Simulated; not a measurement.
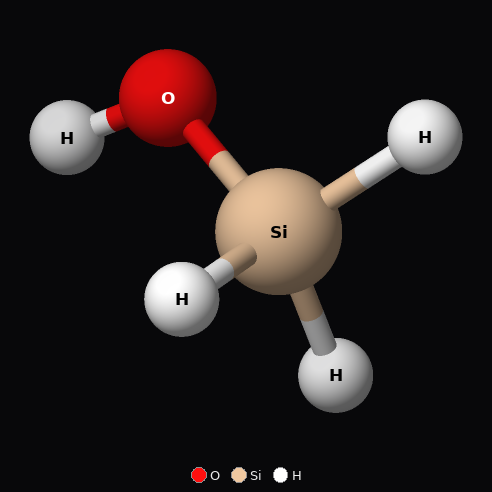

A ball-and-stick model of a molecule.

Computed geometry: PBE0-D4/def2-TZVP optimisation.

Question: Count the atoms of each element.

Answer: H₄OSi, 6 atoms: 4 hydrogen, 1 oxygen and 1 silicon.

Question: How many sets of symmetry-equivalent atoms are there?

Answer: 5: 1 O, 1 Si, 1 H, 2 H, 1 H.

More results for the same structure follow; atom numbers are the same in all pictures, views and colours differ.

**Shape**

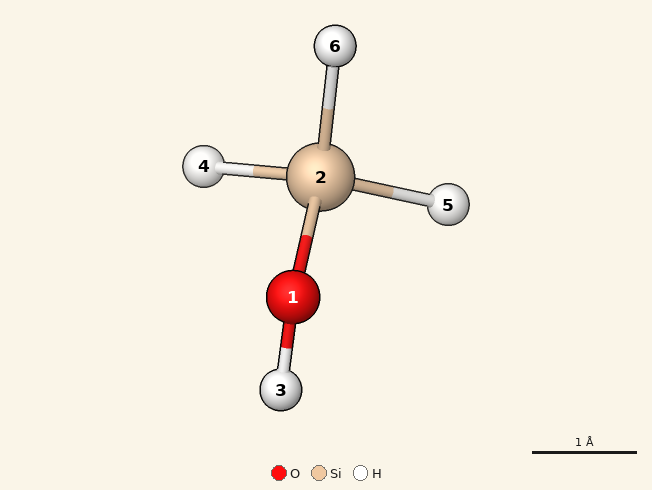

The atoms are numbered.

List the bonds and their lengths.

```json
{"bond": "O1–Si2", "length (Å)": "1.648"}
{"bond": "O1–H3", "length (Å)": "0.958"}
{"bond": "Si2–H4", "length (Å)": "1.489"}
{"bond": "Si2–H5", "length (Å)": "1.489"}
{"bond": "Si2–H6", "length (Å)": "1.480"}
```

**Electronic properties**

Properties computed with RKS PBE0-D4/def2-TZVP.

Computed properties:

- dipole moment: 1.36 D
- harmonic zero-point energy: 100.9 kJ/mol

**Charges**

The questions are on Mulliken charges. Level of theory: RKS PBE0-D4/def2-TZVP.

Give the Mulliken charges atom by atom.

```tsv
atom	value (e)
O1	−0.53
Si2	0.33
H3	0.32
H4	−0.05
H5	−0.05
H6	−0.03
```

**Vibrations**

Harmonic vibrations computed with RKS PBE0-D4/def2-TZVP at a stationary point of the same level.

Question: List the wavenumbers.

Answer: 12 modes: 197, 680, 719, 848, 908, 947, 967, 993, 2207, 2212, 2259, 3931 cm⁻¹.

Mulliken values depend strongly on the basis set and can even reverse the polarity of a bond.

Wall times with 6 atoms in the input: PBE0-D4/def2-TZVP relaxation, 4.6 s; PBE0-D4/def2-TZVP vibrational analysis, 11 s. They ran on 4 threads of AMD EPYC 7R13. Launch command: `dft run in.yaml --threads 4 --pin off --events-out ev --progress --plain --max-ram 66560MiB --backend cpu`. The times give a sense of scale, and aren't a controlled comparison. The hosts were shared with other jobs. The program was a development build.
